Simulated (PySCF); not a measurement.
## Geometry relaxation, with input and output: GeH₄

The run: geometry relaxation of GeH₄. Method and program: RKS PBE0-D4/def2-TZVP, density fitting (PySCF 2.14.0).

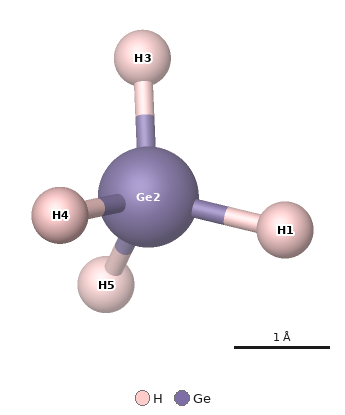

Figure 1. The structure as given in the input (ball-and-stick view, seen at a tilt; atoms are numbered from 1 in the order of the input). Sticks mark near contacts. Bond lengths as drawn: Ge–H 1.53 Å.

Summary

- outcome: converged
- total energy: −56575.7307 eV
- largest force (length of the vector): 0.006 eV/Å
- hardware: 4 threads of Oxide Virtual Turin-like, 27 GiB of memory available, shared host
- wall time: 2.8 s (CPU time 7.3 s)
- peak memory: 0.68 GiB

The input
```python
import json, numpy as np
from pyscf import gto, scf, dft, mp, cc
EV, BOHR = 27.211386245988, 0.529177210903
mol = gto.M(atom="""
H 0.001423 -0.765450 -0.261628
Ge -0.010949 0.699786 0.193987
H -1.346883 1.345034 -0.196926
H 1.139911 1.455824 -0.482583
H 0.161313 0.762572 1.717336
""", basis="def2-tzvp", charge=0, spin=0, max_memory=7225, verbose=0)
def mean_field(mol, dm=None):
    mf = dft.RKS(mol, xc="pbe0").density_fit()
    mf.conv_tol = 1e-9; mf.grids.level = 4
    mf.kernel(dm0=dm)
    if not mf.converged: mf = mf.newton().run(mf.mo_coeff, mf.mo_occ)
    assert mf.converged
    return mf
def d4(mol):
    from pyscf.dispersion.dftd4 import DFTD4Dispersion
    real = gto.M(atom=[(mol.atom_pure_symbol(i), mol.atom_coord(i)) for i in range(5)], unit='B', charge=mol.charge, spin=None, basis='def2-svp', verbose=0)
    r = DFTD4Dispersion(real, xc="pbe0", atm=True).get_dispersion(grad=True); return r["energy"], r["gradient"]
def energy_and_gradient(mol, dm=None):
    mf = mean_field(mol, dm); e, g = d4(mol)
    return mf, (mf.e_tot + e) * EV, (mf.nuc_grad_method().kernel()[:5] + g) * EV / BOHR
out = {}
# rational-function steps on a BFGS-updated Hessian; the first Hessian (eV/A^2) comes from GFN2-xTB
H = np.load("h0.npy"); x = mol.atom_coords(unit="A").ravel(); dm = old = None; trust = 0.2; steps = []
for it in range(90):
    mol.set_geom_(x.reshape(-1, 3), unit="A"); mf, e, g = energy_and_gradient(mol, dm); g = g.ravel(); dm = mf.make_rdm1()
    print(f"relax step {it + 1}: E = {e:.6f} eV, largest force component {abs(g).max():.4f} eV/A", flush=True); steps.append([e, x.reshape(-1, 3).tolist(), (-g).reshape(-1, 3).tolist()])
    if abs(g).max() < 0.008: out['converged'] = True; break
    if old is not None:
        s, z = x - old[0], g - old[1]
        if s @ z > 1e-8: H = H + np.outer(z, z) / (s @ z) - np.outer(H @ s, H @ s) / (s @ H @ s)
        trust = max(0.03, trust / 2) if e > old[2] + 1e-4 else min(0.35, trust * 1.3)
    w, V = np.linalg.eigh(H); w = np.maximum(abs(w), 0.08); f = V.T @ g; M = np.diag(np.append(w, 0.0)); M[-1, :-1] = M[:-1, -1] = f
    dx = V @ (-f / (w - np.linalg.eigvalsh(M)[0])); big = np.linalg.norm(dx.reshape(-1, 3), axis=1).max(); dx *= min(1, trust / big)
    old = (x, g, e); x = x + dx
out.update(energy=e, forces=steps[-1][2], positions=steps[-1][1], steps=steps)
out['s2'] = mf.spin_square()[0]; out['nelec'] = mol.nelec
print(f"Total energy {out['energy']:.6f} eV, <S^2> {out['s2']:.4f}")
json.dump(out, open("out.json", "w"), default=float)
```

Command:
```bash
OMP_NUM_THREADS=4 python run.py
```

Output
```
relax step 1: E = -56575.730661 eV, largest force component 0.0058 eV/A
Total energy -56575.730661 eV, <S^2> 0.0000
```
